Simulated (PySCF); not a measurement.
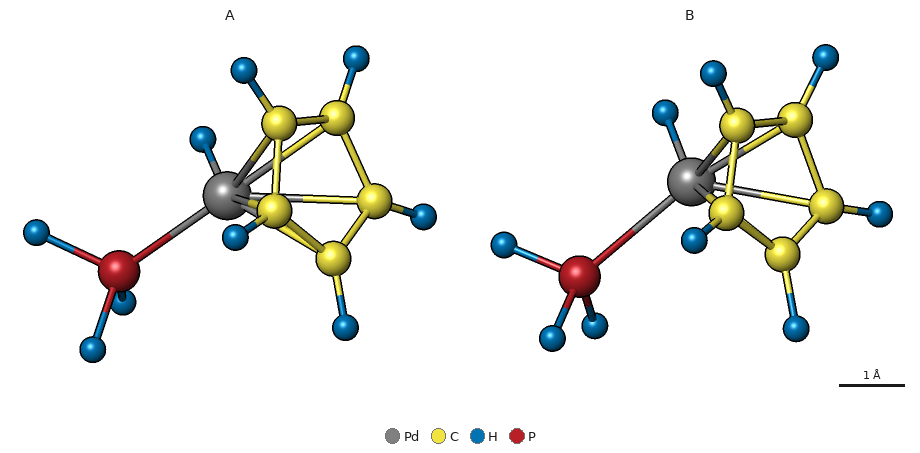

Two geometries of C5H9PPd, drawn at one scale. One is the start of a relaxation, the other its converged end. The picture is a ball-and-stick view, seen from a free direction.

The calculation used PBE0-D3(BJ)/def2-SVP geometry optimisation, gas phase (PySCF). 

Question: Which one is relaxed?

Answer: Structure A is the relaxed one. The start comes from GFN2-xTB. Its atoms were then displaced at random by about 0.03 Å. After 27 geometry steps the energy has fallen by 1.626 eV. An H atom moves most after the best rigid fit: 0.50 Å. Largest moves by element: H 0.50 Å, C 0.28 Å, Pd 0.26 Å, P 0.11 Å. Near-neighbour distances that change, for instance: C–Pd 2.078 → 2.237 Å, P–Pd 2.356 → 2.201 Å, C–Pd 2.217 → 2.363 Å, C–C 1.264 → 1.405 Å. Among the angles between lasting bonds that change: Pd–C–H 137.9° → 124.4°, C–C–H 136.4° → 126.8°, Pd–C–H 130.7° → 121.5°.

Cost: the PBE0-D3(BJ)/def2-SVP geometry optimisation behind this (16 atoms in its input) needed 15 min of wall time on one thread of Intel Xeon at 2.5 GHz, with a peak memory of 0.7 GiB. The host was shared with other jobs, which can slow a run.
